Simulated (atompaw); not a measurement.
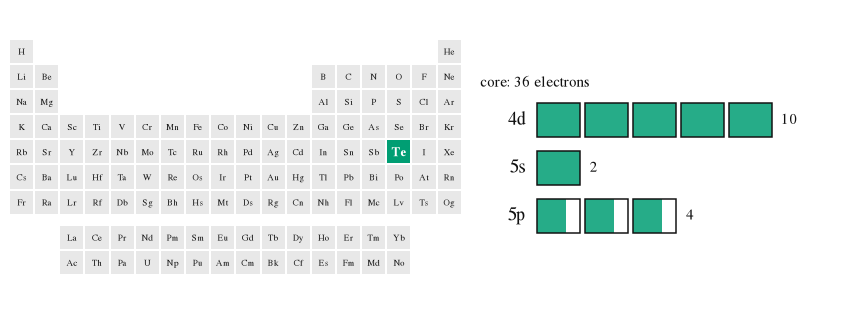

Fig. 1: Left, the place of tellurium in the periodic table; right, the valence shells of the reference configuration: a box for each of the 2l + 1 orbitals, shaded by the share of the shell that is filled, with the electron count at the right.

# Te: pseudopotential generation

Tellurium (Te, Z = 52), core [Kr], reference valence 4d10 5s2 5p4, valence charge 16. Level asked for: PAW (atompaw) potential, LDA (PW92), non-relativistic, made with atompaw 4.2.0.5.

### Input
```
Te 52
LDA-PW loggrid 1500 logderivrange -5 5 251
5 5 4 0 0 0
5 1 4
0 0 0
c
c
c
c
v
c
c
c
v
c
v
2
2.40 2.05 2.25 1.40
y
0.45
n
y
3.05
n
y
1.25
n
custom polynom2 7 10 vanderbiltortho besselshape
bessel
2.40
1.65
2.40
2.40
2.40
1.10
```

The lines that ask for output files, and the closing END, are left off the end of the input.

Run as:
```bash
atompaw < Te.input > Te.log
```

### Output
```
 Completed calculations for Te (AE)

 Exchange-correlation type: LDA, Perdew-Wang correlation

 Radial integration grid is logarithmic
 r0 =   1.6774151E-04 h =   8.7225585E-03   n =      1500 rmax =   8.0000000E+01

 Non-relativistic calculation

 AEatom converged in  31 iterations
   nz     =  52.00
   delta  =       6.023504952384E-18

 All Electron Orbital energies:
  n  l      occupancy      energy
  1  0      2.0000000E+00 -2.2316639E+03
  2  0      2.0000000E+00 -3.3404350E+02
  3  0      2.0000000E+00 -6.6274702E+01
  4  0      2.0000000E+00 -1.1145299E+01
  5  0      2.0000000E+00 -1.0418781E+00
  2  1      6.0000000E+00 -3.1361715E+02
  3  1      6.0000000E+00 -5.7721110E+01
  4  1      6.0000000E+00 -8.1997804E+00
  5  1      4.0000000E+00 -4.5316050E-01
  3  2      1.0000000E+01 -4.1775357E+01
  4  2      1.0000000E+01 -3.2163914E+00

 Total energy
   Total                    :   -13217.22046214841612

 ---
 Completed calculations for Te (SC)

 Exchange-correlation type: LDA, Perdew-Wang correlation

 Radial integration grid is logarithmic
 r0 =   1.6774151E-04 h =   8.7225585E-03   n =      1500 rmax =   8.0000000E+01

 Non-relativistic calculation

 SCatom converged in   1 iterations
   nz     =  52.00
   delta  =       6.532472664776E-18

 Valence Electron Orbital energies:
  n  l      occupancy      energy
   5  0      2.0000000E+00 -1.0418781E+00
   5  1      4.0000000E+00 -4.5316050E-01
   4  2      1.0000000E+01 -3.2163914E+00

 Total energy
   Total                    :   -13217.22046214893635
   Valence                  :     -492.90414556501196

 PAW parameters:
       lmax =            2
         rc =    2.4000518514165696
        irc =         1098
   rc_shape =    2.0512972705125461
    rc_vloc =    2.2578838662757850
    rc_core =    1.4096834545561199
   Vloc: truncated form - Vps(r)=A.sin(qr)/r for r<rc
   Projector type: improved polynomial pseudization + Vanderbilt ortho.
   Bessel compensation charge shape zeroed at   2.0513E+00

 Number of basis functions     6
 No.   n  nodes  l      Energy         Cp coeff         Occ
  1    5    4    0   -0.1041878E+01  0.3203647E+00  0.2000000E+01
  2  999    5    0    0.4500000E+00 -0.1166011E-01  0.0000000E+00
  3    5    3    1   -0.4531605E+00  0.1736038E+02  0.4000000E+01
  4  999    4    1    0.3050000E+01  0.6755627E+00  0.0000000E+00
  5    4    1    2   -0.3216391E+01 -0.2387290E+01  0.1000000E+02
  6  999    2    2    0.1250000E+01 -0.8713334E+00  0.0000000E+00

 Eigenvalues of overlap operator (in the basis of projectors):
    1       -1.48889584E-03
    2        3.90946565E-01
    3        9.90894626E-01
    4        2.37376108E+00
    5        1.44958011E+01
    6        1.88552704E+05

The overlap operator has at least one negative eigenvalue!
It might be not positive definite...
Program is stopping.
This probably means that your projectors are too similar
or that your PAW basis is incomplete.
Advice: try to change your input parameters (f.i. : reference energies).
```

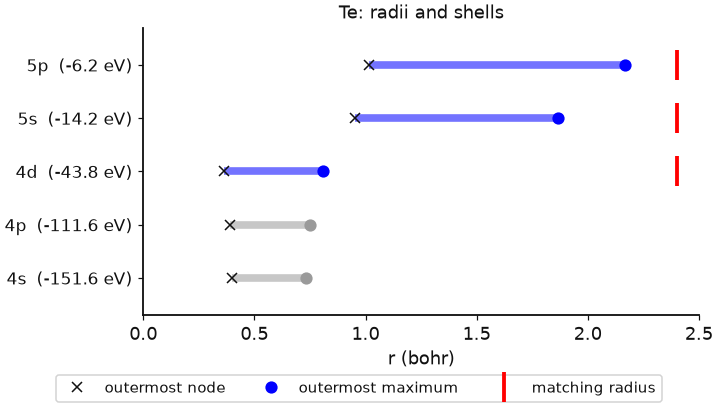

Fig. 2: Outer shells of the all-electron reference atom: each bar runs from the outermost node (or the nucleus) to the outermost maximum of u(r); the tick is the radius chosen for the pseudo-wave. Shells without a tick have no pseudo-wave of their own. Levels, nodes and maxima are from ld1.x, non-relativistic.

- Radii against the shells: 4d: 2.40 bohr, outside the maximum; 5s: 2.40 bohr, outside the maximum; 5p: 2.40 bohr, outside the maximum.

### What the run reported

```tsv
quantity	value
outcome	ended with an error
hardware	1 CPU thread, shared host
```

### What went wrong

The generator stopped with the message “atompaw: The overlap operator has at least one negative eigenvalue!”. In words: the overlap operator built from these waves and projectors is not positive definite.

The atompaw run behind this lasted 0.32 s of wall time on one thread (processor not recorded).
